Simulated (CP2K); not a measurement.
# Hexatriene: bond lengths and angles

Hexatriene (C₆H₈), its geometry optimised with PBE in CP2K. Hydrogen atoms carry no label.

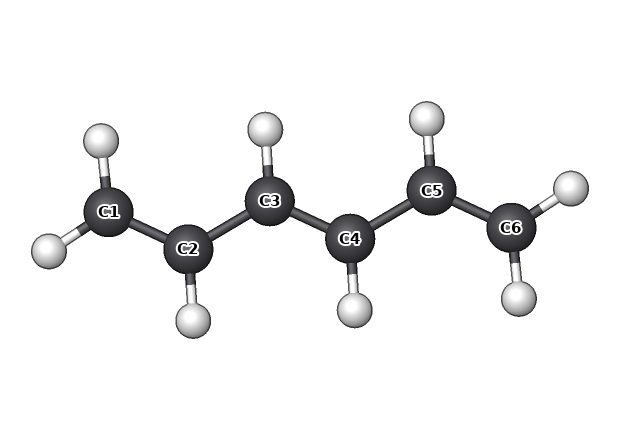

All atoms other than hydrogen lie in one plane, to within 0.01 Å. Among the bonds without hydrogen the shortest is a C–C bond with 1.349 Å, the longest a C–C bond with 1.445 Å. As a rule a carbon–carbon single bond measures about 1.54 Å, a double bond 1.34 Å and a triple bond 1.20 Å, so the lengths tell the bonds apart.

| bond | length (Å) |
| --- | --- |
| C1–C2 | 1.349 |
| C2–C3 | 1.445 |
| C3–C4 | 1.360 |
| C4–C5 | 1.445 |
| C5–C6 | 1.349 |

| angle | degrees |
| --- | --- |
| C1–C2–C3 | 124.3 |
| C2–C3–C4 | 124.3 |
| C3–C4–C5 | 124.3 |
| C4–C5–C6 | 124.3 |

Run time: 3.4 min on 2 threads of Arm Neoverse V1, shared host (CP2K, relaxation, PBE, C6H8, 14 atoms, basis TZV2P-MOLOPT).
